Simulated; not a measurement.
# SrWN2: a trial structure relaxed

Where does SrWN2 go from the start given, NaLi2N type (P6/mmm, No. 191)?

Program: an electronic-structure code. Level of theory: DFT PBE, scalar-relativistic, plane waves, PAW. These are calculated values, not measurements.

2 further runs of the same task are left out: 2 set aside as unsound or not needed. Runs told in other sessions of the task aren't counted.

## (1) Starting point

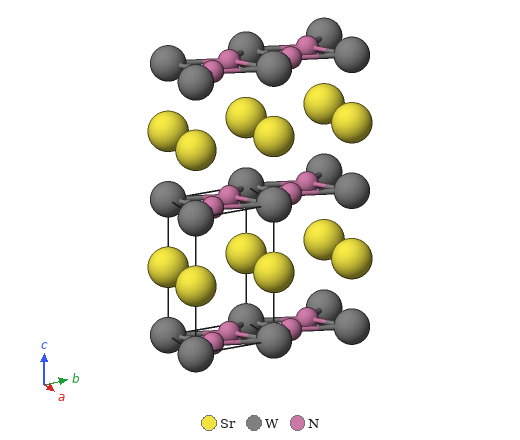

Start, viewed slightly off an axis; strontium yellow, tungsten grey, nitrogen pink. 1×2×2 cells are drawn. Atoms on the faces are drawn again on the opposite ones.

Coordinates:

```cif
data_structure
_symmetry_space_group_name_H-M 'P6/mmm'
_symmetry_Int_Tables_number 191
_cell_length_a 3.8463
_cell_length_b 3.8463
_cell_length_c 4.8474
_cell_angle_alpha 90.000
_cell_angle_beta 90.000
_cell_angle_gamma 120.000
_cell_volume 62.11
loop_
_atom_site_label
_atom_site_type_symbol
_atom_site_symmetry_multiplicity
_atom_site_Wyckoff_symbol
_atom_site_fract_x
_atom_site_fract_y
_atom_site_fract_z
_atom_site_occupancy
Sr1 Sr 1 b 0.00000 0.00000 0.50000 1
W1 W 1 a 0.00000 0.00000 0.00000 1
N1 N 2 c 0.33333 0.66667 0.00000 1
```

## (2) Probe: one point at the start

The input, input.yaml:

```yaml
crystal:
  lattice:
    - [3.8463384497, 0.0, 0.0]
    - [-1.9231692249, 3.331026809, 0.0]
    - [0.0, 0.0, 4.8474418043]
  atoms:
    - { symbol: Sr, position: [0.0, 0.0, 0.5] }
    - { symbol: W, position: [0.0, 0.0, 0.0] }
    - { symbol: "N", position: [0.3333333333, 0.6666666667, 0.0] }
    - { symbol: "N", position: [0.6666666667, 0.3333333333, 0.0] }
basis:
  ecutwfc: 420
kpoints:
  mp_grid: { grid: [6, 6, 4] }
hamiltonian:
  xc: pbe
scf:
  occupations: { method: gaussian, width: 0.1 }
  lower_state_search: "off"
output:
  forces: true
  stress: true
  eigenvalues: true
```

Command:

```bash
> dft run input.yaml --threads 1 --pin off --max-ram 2560MiB --backend cpu --events-out ev --progress --plain --runs-dir out
```

Standard output (excerpt; [...] marks lines left out):

```text
[...]
SCF converged after 8 iterations
Free energy (F): -14690.677177 eV
[...]
E sigma→0 (E₀):  -14690.661643 eV
Entropy (-TS):   -0.031068 eV (-7.767 meV/atom)
Fermi energy:    12.609525 eV
[...]
--- Forces (eV/Å), atoms counted from 1 ---
  atom   1  Sr    -0.00000000     0.00000000     0.00000000
  atom   2  W     -0.00000000     0.00000000     0.00000000
  atom   3  N      0.00000000    -0.00000000     0.00000000
  atom   4  N     -0.00000000     0.00000000    -0.00000000
[...]
--- Stress (GPa, compression-positive) ---
       -6.981754      -0.000000      -0.000000
       -0.000000      -6.981754      -0.000000
       -0.000000      -0.000000      50.238195
  P = ⅓ Tr σ = 12.0916 GPa (120.916 kbar)
--- Band table (eV; the first three rows and the last of 21) ---
  k-point 0: bands = ["-61.1706", "-25.7598", "-25.4490", "-25.4490", "-22.9978", "-5.0871", "-4.8563", "-4.8563", "-3.7233", "1.6148", "6.0093", "6.0093", "8.5813", "10.2854", "11.3065", "11.3065", "11.6970", "12.4915", "12.8366", "12.8366", "16.2003"]
[...]
```

Run time: 2.1 s. Hardware: 1 thread of Arm Neoverse V1, shared host; peak memory 0.32 GiB.

Read-out: pressure 12.1 GPa, largest force 0.00 eV/Å, gap on this mesh none (metal). Stress or forces are large, so a loose relaxation on a coarse mesh comes first.

(Continued in part 2 of 3.)
